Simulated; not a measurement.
# Au/MgO/Ag, plane by plane

A film of MgO between Au and Ag, with empty space beyond the electrodes. The picture shows the structure after relaxing the atoms with PBE.

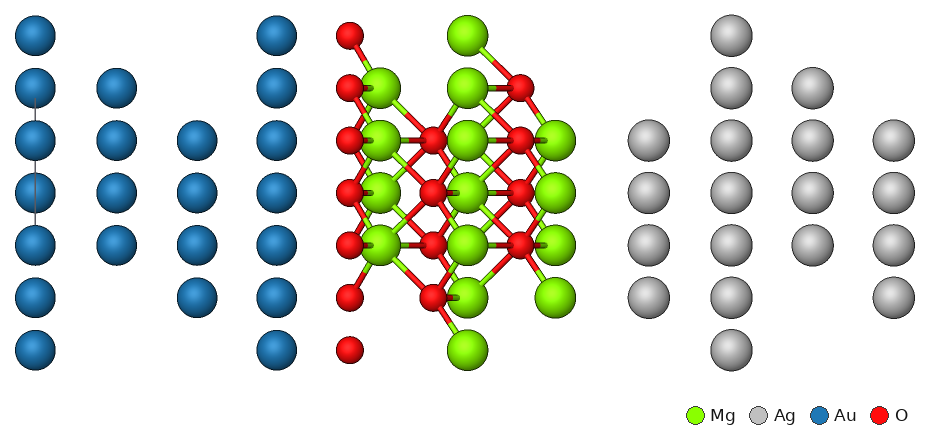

MgO has the rock-salt structure here. Left to right the picture shows four planes of Au, six planes that each hold Mg or O, and four planes of Ag. From its first to its last plane the MgO film measures 5.89 Å. Next to it the electrodes' nearest planes stand 2.10 Å away on the left and 2.68 Å on the right. To share one net in the plane, the materials are stretched (+) or compressed (−) along the interface: Au by +2.2 % and Ag by +2.4 %.

| plane | atoms | distance to the next (Å) |
| --- | --- | --- |
| 1 | 1 Au | 2.33 |
| 2 | 1 Au | 2.31 |
| 3 | 1 Au | 2.28 |
| 4 | 1 Au | 2.10 |
| 5 | 1 O | 0.87 |
| 6 | 1 Mg | 1.52 |
| 7 | 1 O | 0.98 |
| 8 | 1 Mg | 1.52 |
| 9 | 1 O | 1.00 |
| 10 | 1 Mg | 2.68 |
| 11 | 1 Ag | 2.37 |
| 12 | 1 Ag | 2.33 |
| 13 | 1 Ag | 2.33 |
| 14 | 1 Ag |  |

The run (relaxation of atoms, PBE, Mg3Ag4Au4O3, 14 atoms, k-mesh 12×12×1, cutoff 420 eV) took 89 s on 4 threads of Arm Neoverse V2, shared host.
